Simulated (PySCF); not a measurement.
## C$_{4}$H$_{3}$F$_{4}$O$_{2}$ (charge −1): NMR shielding calculation

- system: C$_{4}$H$_{3}$F$_{4}$O$_{2}$, charge −1
- method: GIAO HCTH407/ANO-RCC-VDZP NMR shielding, non-relativistic, gas phase (PySCF 2.14.0)

The geometry comes from this level: GFN2-xTB. Figures and captions count atoms from 1; the log counts them from 0 in places.

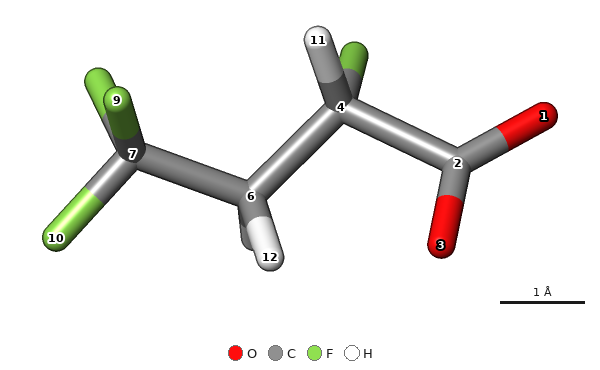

*The input geometry (stick view, seen at a tilt; atoms are numbered from 1 in the order of the input).*

Bond lengths as drawn: C–C 1.50 to 1.64 Å, C–F 1.35 to 1.39 Å, C–H 1.09 to 1.10 Å and C–O 1.22 to 1.23 Å.

The input:
```
{"job": {"kind": "nmr", "xc": "HCTH407", "basis": "ANO-RCC-VDZP", "pop": false}, "charge": -1, "multiplicity": 1}
O     -3.134750    -0.009993     0.542392
C     -2.081673     0.547398     0.277760
O     -1.814535     1.710487    -0.027558
C     -0.742588    -0.392813     0.386348
F     -1.013311    -1.721898     0.090332
C      0.330269     0.134202    -0.555086
C      1.740553    -0.135812    -0.108508
F      2.065947    -1.441486    -0.062808
F      2.031415     0.354232     1.109841
F      2.658584     0.421281    -0.942624
H     -0.407980    -0.375638     1.431539
H      0.170932     1.218353    -0.615559
H      0.192749    -0.307826    -1.543797
```

The first line tells a small driver script what to run in PySCF; the rest is the geometry in Å.

Run as:
```bash
OMP_NUM_THREADS=1 python <driver script> task.json out
```

Output:
```
coarse grid: 12720 points
cycle   1  E = -703.7299198860  dE =  1.620e+00  |g| = 1.525e+00  |ddm| = 5.118e+00
cycle   2  E = -697.1098704093  dE =  6.620e+00  |g| = 4.473e+00  |ddm| = 1.827e+01
cycle   3  E = -703.9350900619  dE = -6.825e+00  |g| = 1.000e+00  |ddm| = 1.820e+01
cycle   4  E = -704.1758006457  dE = -2.407e-01  |g| = 1.843e-01  |ddm| = 1.220e+00
cycle   5  E = -704.1767851056  dE = -9.845e-04  |g| = 1.943e-01  |ddm| = 4.521e-01
cycle   6  E = -704.1829157664  dE = -6.131e-03  |g| = 8.488e-02  |ddm| = 2.379e-01
cycle   7  E = -704.1841095437  dE = -1.194e-03  |g| = 4.136e-02  |ddm| = 1.153e-01
cycle   8  E = -704.1844613402  dE = -3.518e-04  |g| = 4.054e-03  |ddm| = 4.055e-02
cycle   9  E = -704.1844641296  dE = -2.789e-06  |g| = 1.927e-03  |ddm| = 5.606e-03
final grid: 129784 points
cycle  10  E = -704.1935019063  dE = -4.884e-05  |g| = 1.882e-02  |ddm| = 5.021e-02
cycle  11  E = -704.1933587653  dE =  1.431e-04  |g| = 3.412e-02  |ddm| = 3.682e-02
cycle  12  E = -704.1935613456  dE = -2.026e-04  |g| = 3.380e-03  |ddm| = 2.561e-02
cycle  13  E = -704.1935634205  dE = -2.075e-06  |g| = 1.299e-03  |ddm| = 4.048e-03
cycle  14  E = -704.1935637345  dE = -3.140e-07  |g| = 4.308e-04  |ddm| = 1.567e-03
cycle  15  E = -704.1935637705  dE = -3.600e-08  |g| = 1.024e-04  |ddm| = 4.460e-04
cycle  16  E = -704.1935637725  dE = -1.990e-09  |g| = 2.645e-05  |ddm| = 1.126e-04
cycle  17  E = -704.1935637726  dE = -1.201e-10  |g| = 1.100e-05  |ddm| = 3.280e-05
```

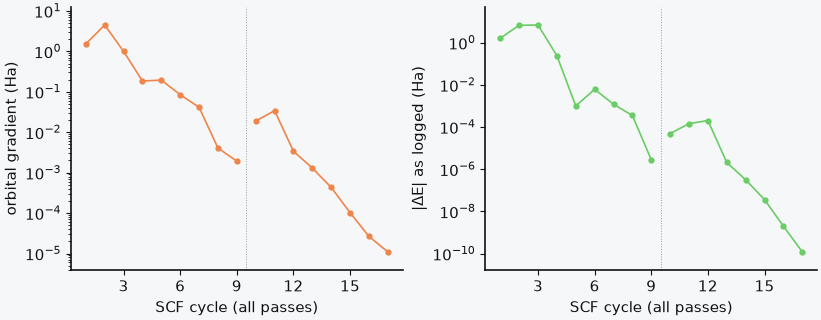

*Convergence of the self-consistent field: orbital gradient and size of the energy change against the SCF cycle. The dotted line marks the change from a coarse to the final integration grid.*

The first 9 cycles use a coarse grid, the final grid takes over at cycle 10, and the field converges after 17 cycles in all.

```
converged SCF energy = -704.1935637726

GIAO shielding tensors (ppm)
atom      isotropic    diamagn.    paramagn.     s11        s22        s33       span
  0 O       56.695     401.115    -344.421   -137.967      5.728    302.323    440.291
  1 C       33.677     249.289    -215.611    -49.903     62.695     88.239    138.142
  2 O       49.727     406.240    -356.513   -120.778     11.559    258.401    379.179
  3 C       90.087     244.296    -154.209     48.959     81.808    139.495     90.537
  4 F      377.534     472.596     -95.061    334.419    393.636    404.549     70.130
  5 C      142.608     246.721    -104.112    130.735    137.226    159.864     29.129
  6 C       42.346     243.079    -200.734     34.340     40.352     52.345     18.005
  7 F      252.421     472.024    -219.602    164.344    252.795    340.125    175.781
  8 F      259.219     473.406    -214.187    173.849    259.316    344.491    170.642
  9 F      242.703     469.915    -227.212    152.412    227.352    348.344    195.932
 10 H       26.927      33.538      -6.611     24.386     27.421     28.973      4.588
 11 H       26.331      32.589      -6.258     20.325     25.527     33.141     12.817
 12 H       29.752      32.723      -2.971     26.924     30.362     31.969      5.044
```

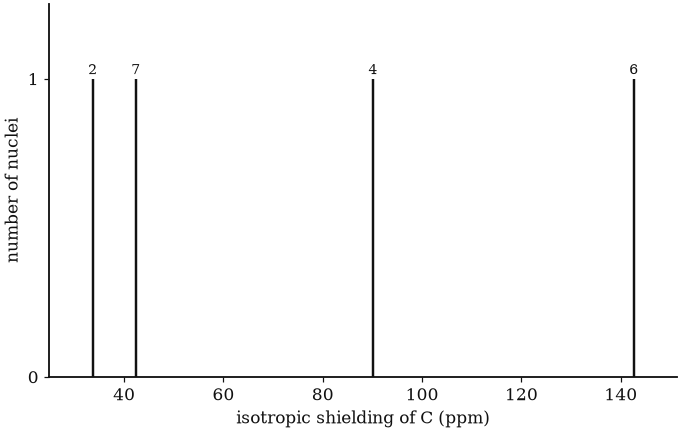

*Isotropic shieldings of the carbon nuclei in this fixed geometry, labelled by atom number; shielding grows to the right, so chemical shift grows to the left.*

The least shielded is C2 (33.7 ppm), the most shielded C6 (142.6 ppm).

Key numbers:

```json
{"quantity": "outcome", "value": "converged"}
{"quantity": "total energy", "value": "−704.193564 hartree"}
{"quantity": "HOMO", "value": "−0.58 eV"}
{"quantity": "LUMO", "value": "3.47 eV"}
{"quantity": "isotropic shielding, O", "value": "49.7 to 56.7 ppm"}
{"quantity": "isotropic shielding, C", "value": "33.7 to 142.6 ppm"}
{"quantity": "isotropic shielding, F", "value": "242.7 to 377.5 ppm"}
{"quantity": "isotropic shielding, H", "value": "26.3 to 29.8 ppm"}
{"quantity": "hardware", "value": "1 CPU thread, shared host"}
{"quantity": "wall time", "value": "1.9 min"}
{"quantity": "peak memory", "value": "0.66 GiB"}
```

Notes:

Settings chosen away from the usual ones: HCTH407/ANO-RCC-VDZP.

Hardware used: one thread of Arm Neoverse V1. The machine was shared with other jobs.
